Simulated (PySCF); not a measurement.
**Run report: C3H3Cl, geometry relaxation**

- system: C3H3Cl (propargyl chloride)
- method: PBE0-D3(BJ)/def2-SVP geometry optimisation, gas phase (PySCF 2.14.0)

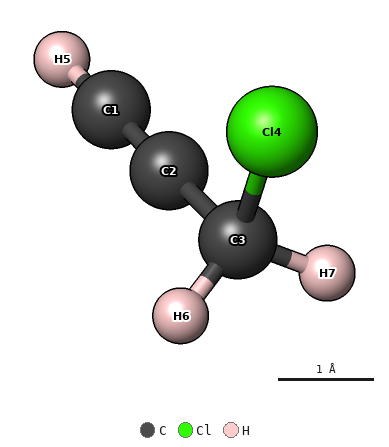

*The structure as given in the input (ball-and-stick view, seen at an oblique angle; atoms are numbered from 1 in the order of the input).*

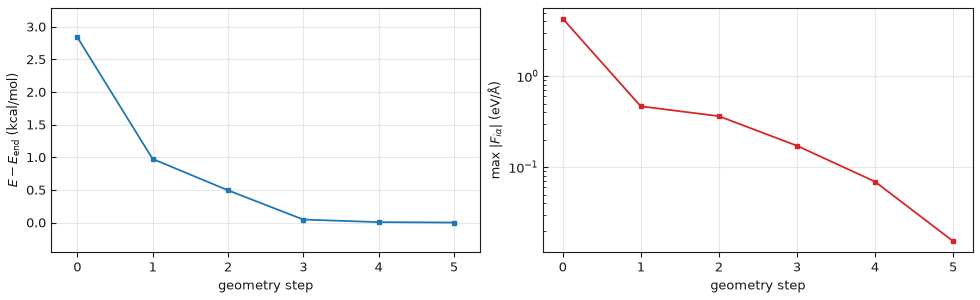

*Progress of the relaxation, step by step (steps are counted from 0).*

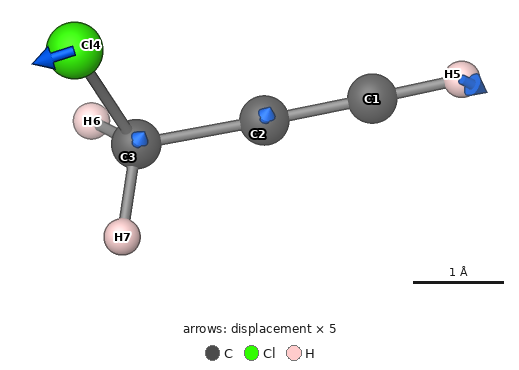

*The starting structure with the displacements as blue arrows, magnified 5 times (ball-and-stick view, seen at a tilt). The two geometries are laid on each other by the best rigid fit.*

Cl4 moves most after the best rigid fit: 0.10 Å. By element the largest moves are Cl 0.10 Å, H 0.08 Å, C 0.05 Å. Distances before and after: C1–H5 1.021 → 1.075 Å, C3–H6 1.078 → 1.099 Å, C1–C2 1.227 → 1.210 Å, C3–Cl4 1.804 → 1.795 Å. Among the angles that change: C2–C3–Cl4 108.4° → 112.7°, H6–C3–H7 112.5° → 108.3°. The energy falls by 2.84 kcal/mol in 5 geometry steps. The largest force component goes from 4.3 to 0.015 eV/Å. (Atoms are counted from 1 in the order of the input.)

The input and output of the run follow.

**The input**
```
{"job": {"xc": "PBE0", "basis": "def2-SVP", "d3": "d3bj", "grid": 1, "shake": 0.01, "kind": "geom"}, "charge": 0, "multiplicity": 1}
C      1.674610    -0.498450     0.175950
C      0.481520    -0.245700     0.037450
C     -0.923590     0.093050    -0.120100
Cl    -1.091120     1.886610    -0.019860
H      2.668810    -0.708010     0.274260
H     -1.284540    -0.214110    -1.088040
H     -1.491750    -0.342490     0.690420
```

The first line tells a small driver script what to run in PySCF; the rest is the geometry in Å.

Launch command:
```bash
OMP_NUM_THREADS=1 python <driver script> task.json out
```

**Log**
```
step   0  E = -575.71618872  max force = 0.083356
step   1  E = -575.71916157  max force = 0.009072
step   2  E = -575.71992713  max force = 0.007068
step   3  E = -575.72064227  max force = 0.003348
step   4  E = -575.72070488  max force = 0.001350
step   5  E = -575.72071563  max force = 0.000300
optimisation converged
```

**Trajectory as extended XYZ (Å, eV, eV/Å), 6 frames, from step=0 to step=5**
```
7
Properties=species:S:1:pos:R:3:forces:R:3 step=0 energy=-15666.03545
C     1.6746   -0.4985    0.1759   -4.2863   0.8578  -0.4987
C     0.4815   -0.2457    0.0374    1.7764  -0.5161   0.1399
C    -0.9236    0.0930   -0.1201    1.2847   0.7651   0.3799
Cl   -1.0911    1.8866   -0.0199   -0.2719  -0.0806  -0.0256
H     2.6688   -0.7080    0.2743    2.4679  -0.5303   0.2728
H    -1.2845   -0.2141   -1.0880   -0.4207  -0.2648  -0.5749
H    -1.4917   -0.3425    0.6904   -0.5501  -0.2311   0.3066
7
Properties=species:S:1:pos:R:3:forces:R:3 step=1 energy=-15666.11635
C     1.6283   -0.6642    0.0567    0.3581   0.4665   0.2814
C     0.5160   -0.1804    0.0636    0.0262  -0.4283  -0.2744
C    -0.8779    0.1969   -0.0554   -0.1299  -0.0763  -0.0371
Cl   -1.1594    1.9623    0.0369    0.0471   0.0592   0.0309
H     2.6758   -0.9318    0.1353   -0.3707  -0.1012  -0.0932
H    -1.2753   -0.1393   -1.0294    0.0416   0.0309   0.1569
H    -1.4750   -0.2704    0.7443    0.0276   0.0492  -0.0645
7
Properties=species:S:1:pos:R:3:forces:R:3 step=2 energy=-15666.13718
C     1.6357   -0.6437    0.0633    0.1130   0.3635   0.1996
C     0.5123   -0.1910    0.0499   -0.0675  -0.3423  -0.2082
C    -0.8821    0.1893   -0.0610    0.0237   0.0423   0.0607
Cl   -1.1365    1.9603    0.0433    0.0069   0.0314   0.0016
H     2.6700   -0.9303    0.1405   -0.0724  -0.1124  -0.0596
H    -1.2907   -0.1422   -1.0267   -0.0053   0.0131   0.0099
H    -1.4764   -0.2695    0.7425    0.0016   0.0044  -0.0040
7
Properties=species:S:1:pos:R:3:forces:R:3 step=3 energy=-15666.15664
C     1.6481   -0.6033    0.0792   -0.0656   0.0706   0.0437
C     0.5024   -0.2212    0.0227   -0.1425  -0.0900  -0.0507
C    -0.8883    0.1766   -0.0678    0.1090   0.1291   0.0688
Cl   -1.0955    1.9568    0.0511   -0.0259  -0.0237  -0.0120
H     2.6656   -0.9276    0.1483    0.1721  -0.0541  -0.0074
H    -1.3215   -0.1383   -1.0253   -0.0340  -0.0100  -0.0709
H    -1.4784   -0.2699    0.7437   -0.0131  -0.0218   0.0286
7
Properties=species:S:1:pos:R:3:forces:R:3 step=4 energy=-15666.15834
C     1.6496   -0.5995    0.0828   -0.0492   0.0113   0.0139
C     0.4990   -0.2313    0.0179   -0.0318  -0.0341  -0.0154
C    -0.8887    0.1764   -0.0683    0.0449   0.0694   0.0269
Cl   -1.0902    1.9568    0.0520   -0.0082  -0.0218  -0.0058
H     2.6696   -0.9260    0.1484    0.0638  -0.0074  -0.0041
H    -1.3283   -0.1345   -1.0258   -0.0127  -0.0055  -0.0263
H    -1.4787   -0.2689    0.7448   -0.0069  -0.0119   0.0108
7
Properties=species:S:1:pos:R:3:forces:R:3 step=5 energy=-15666.15863
C     1.6490   -0.6008    0.0839    0.0010  -0.0106   0.0043
C     0.4971   -0.2369    0.0168    0.0018  -0.0016  -0.0028
C    -0.8885    0.1774   -0.0678   -0.0014   0.0154   0.0009
Cl   -1.0871    1.9569    0.0526    0.0021  -0.0073   0.0005
H     2.6721   -0.9236    0.1468   -0.0024   0.0076  -0.0030
H    -1.3307   -0.1319   -1.0257   -0.0005  -0.0017   0.0013
H    -1.4795   -0.2680    0.7453   -0.0008  -0.0017  -0.0012
```

**Key numbers**

| quantity | value |
| --- | --- |
| outcome | converged |
| total energy | −575.720716 hartree |
| dipole moment | 1.68 D |
| point group | Cs |
| hardware | 1 CPU thread, shared host |
| wall time | 19 s |
| peak memory | 0.32 GiB |

Hardware: one thread of AMD EPYC. The machine was shared with other jobs.
